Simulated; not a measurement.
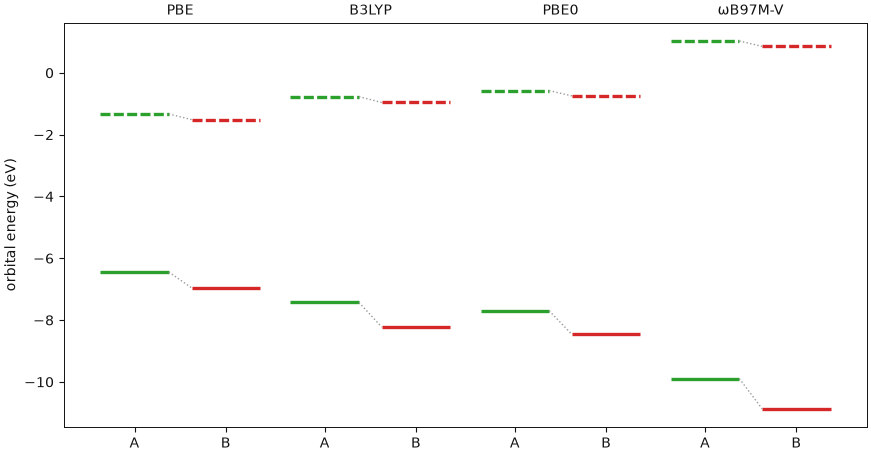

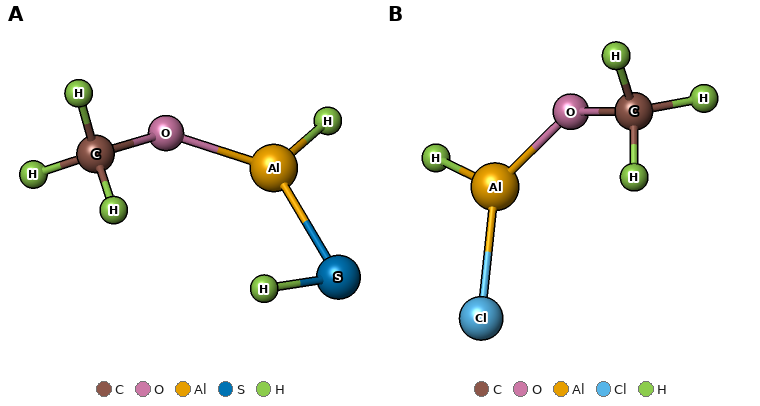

One change: A, CH₅AlOS (SMILES C[O][AlH][SH]), becomes B, CH₄AlClO (SMILES C[O][AlH][Cl]). SH on Al is replaced by Cl. HOMO (solid) and LUMO (dashed) computed in def2-TZVPP at PBE0-D4/def2-TZVP geometries, both minima by their frequencies, gas phase. Empty levels above zero depend strongly on the basis.

Question: What does the change do to HOMO and LUMO?

Answer: PBE: the HOMO falls by 0.51 eV, the LUMO falls by 0.18 eV, and the separation goes from 5.12 to 5.44 eV. B3LYP: the HOMO falls by 0.80 eV, the LUMO falls by 0.19 eV, and the separation goes from 6.66 to 7.27 eV. PBE0: the HOMO falls by 0.77 eV, the LUMO falls by 0.17 eV, and the separation goes from 7.12 to 7.72 eV. ωB97M-V: the HOMO falls by 0.98 eV, the LUMO falls by 0.17 eV, and the separation goes from 10.93 to 11.73 eV.

Question: Do the functionals agree on the effect?

Answer: They agree on the direction for both levels; the HOMO shift lies between −0.98 and −0.51 eV and the LUMO shift between −0.19 and −0.17 eV, while the separations themselves differ by up to 6.3 eV between functionals.

Note: one conformer of each flexible molecule.
